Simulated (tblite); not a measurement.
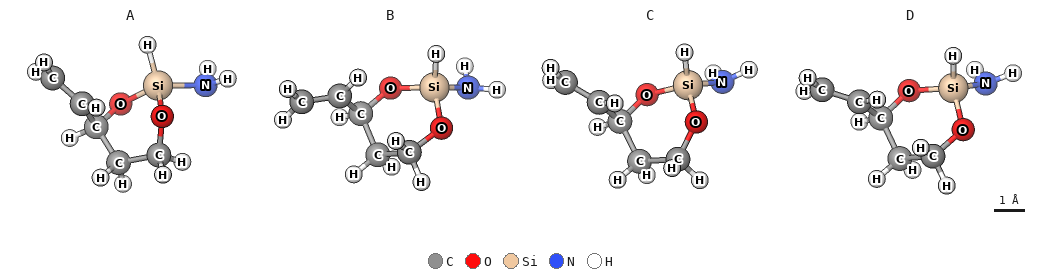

4 geometries from one relaxation of C5H11NO2Si, in shuffled order. Style: ball-and-stick. Shown at a tilt.

All numbers below come from GFN2-xTB geometry optimisation, gas phase (tblite 0.8.0). 

### Order the frames from highest to lowest energy.

A, C, D, B. They are steps 0, 58, 96, 182, at +105.7 kJ/mol, +21.0 kJ/mol, +4.08 kJ/mol relative to the last. After 182 geometry steps the energy has fallen by 105.7 kJ/mol. An H atom moves most after the best rigid fit: 1.75 Å. Largest moves by element: H 1.75 Å, C 0.92 Å, O 0.89 Å, Si 0.56 Å, N 0.49 Å. Among the contacts that change: C–Si 2.829 → 3.342 Å, O–Si 1.721 → 1.631 Å, O–Si 1.703 → 1.629 Å, N–Si 1.778 → 1.718 Å. Among the angles between lasting bonds that change: C–O–Si 107.0° → 120.9°, N–Si–O 114.5° → 106.1°, N–Si–H 108.9° → 117.1°. Among other motions, torsion angles change about C–O by about 100°, C–C by about 80°, C–C by about 70°. Cost: 2.7 s on 1 thread of Intel(R) Xeon(R) Platinum 8259CL CPU @ 2.50GHz, with other jobs on the host.
